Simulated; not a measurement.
## BeH2: single-point calculation

The run: single-point calculation of BeH2 (beryllium dihydride), SMILES [BeH2]. Method and program: MP2/cc-pVDZ, UHF.

A bond length was changed on purpose from its optimised value.

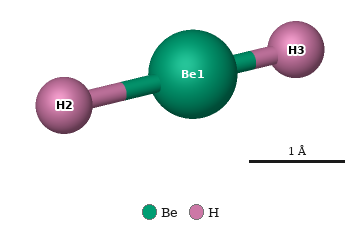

*The structure as given in the input (ball-and-stick view, seen at a tilt; atoms are numbered from 1 in the order of the input). Sticks mark near contacts.*

### Summary

```csv
quantity,value
outcome,converged
total energy,−15.803886 hartree
SCF energy,−15.752084 hartree
MP2 energy,−15.803886 hartree
correlation energy,−0.051802 hartree
basis functions,24
SCF solution under orbital rotations,stable
hardware,"1 thread of Arm Neoverse V1, 24 GiB of memory available, shared host"
peak memory,0.081 GiB
```

### Input file
```yaml
crystal:
  periodic: [false, false, false]
  atoms:
    - {symbol: Be, position_ang: [-0.176898, -0.235948, -0.123036]}
    - {symbol: H, position_ang: [0.710620, 0.942160, 0.493580]}
    - {symbol: H, position_ang: [-0.888728, -1.177468, -0.617196]}
basis:
  gaussian:
    orbitals: cc-pVDZ
magnetization:
  spin_polarized: true
correlation:
  method: mp2
  frozen_orbitals: {Be: 0, H: 0}
accuracy: high
```

Launched with:
```bash
dft run in.yaml --threads 1 --pin off --max-ram 2610MiB --events-out events.jsonl --progress --plain --runs-dir runs
```

### Log
```
Functional definition: HF
  name "HF"
  exchange = exact_x
  correlation = 0
436 factors; integrals over basis functions are off by at most 2.7e-9 eV
mean field evaluation 1: about -428.1186 eV, gradient 5.7e0 eV
mean field evaluation 2: about -428.1507 eV, gradient 5.8e0 eV
mean field evaluation 4: about -428.6360 eV, gradient 1.3e-1 eV
mean field evaluation 8: about -428.6360 eV, gradient 2.7e-4 eV
mean field -428.63604676 eV, -15.7520841783 hartree, gradient 5.8e-9 eV, S^2 0.000000; 0 other end points of the search recorded, 0 dependent functions left out
reference -428.63604676 eV, -15.7520841783 hartree; 3, 3 occupied and 21, 21 virtual orbitals, 436 factors
second order -1.40960155 eV of doubles, -0.00000000 eV of singles
Total energy: -430.04564830 eV, -15.8038860797 hartree
```

Run time: the run behind this (3 atoms in its input) needed 0.1 s on one thread of Arm Neoverse V1. The machine was shared with other jobs. The program was a development build.
